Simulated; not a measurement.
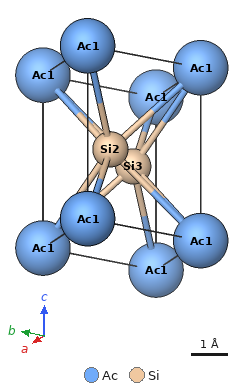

Starting structure of a crystal of AcSi$_{2}$ (built on the AlB2 type) (coarse preliminary run). A ball-and-stick model of the cell of the calculation, seen from a free direction.

The calculation used DFT PBE, scalar-relativistic, plane waves, PAW.

Input
```yaml
crystal:
  lattice:
    - [4.5623549271, 0.0, 0.0]
    - [-2.2811774636, 3.9511152679, 0.0]
    - [0.0, 0.0, 4.9399448339]
  atoms:
    - { symbol: Ac, position: [0.0, 0.0, 0.0] }
    - { symbol: Si, position: [0.3333333333, 0.6666666667, 0.5] }
    - { symbol: Si, position: [0.6666666667, 0.3333333333, 0.5] }
basis:
  ecutwfc: 600
  ecutrho_ratio: 5
kpoints:
  mp_grid: { grid: [6, 6, 4] }
hamiltonian:
  xc: pbe
scf:
  occupations: { method: gaussian, width: 0.05 }
output:
  forces: true
  stress: true
  eigenvalues: true
relax:
  f_tol: 0.04
  max_steps: 40
  cell: { stress_tol: 0.4, fix: [volume] }
```

Command:
```bash
dft run input.yaml --threads 4 --pin off --max-ram 8192MiB --backend cpu --events-out ev --progress --plain --runs-dir out
```

Question: What does the optimiser find from here?

Answer: After 1 accepted move (2 points after the start) the energy has fallen by 1.9 meV per cell of the calculation. All forces vanish by symmetry, so only the cell relaxes. The pressure goes from −9.96 to −9.95 GPa. At 1 point the geometry stayed and the basis and grid were re-selected for the new cell (energy shift of less than 0.05 meV per cell of the calculation at most each time). The atoms keep their places relative to the cell (all moves are under 0.005 Å). The drawn cell changes at constant volume: a = b 4.562 → 4.580 Å (+0.4 %), c 4.940 → 4.901 Å (−0.8 %). Near-neighbour distances that change, for instance: Ac1–Si2 3.611 → 3.605 Å. The space group stays P6/mmm (No. 191). Cost: 3.6 s on 4 threads of Arm Neoverse V1 (shared host), peak memory 0.6 GiB.

Final geometry:

```
Ac Si
1.0
     4.58031    0.00000    0.00000
    -2.29015    3.96666    0.00000
     0.00000    0.00000    4.90130
Ac Si
1 2
Direct
  0.00000 0.00000 0.00000
  0.33333 0.66667 0.50000
  0.66667 0.33333 0.50000
```
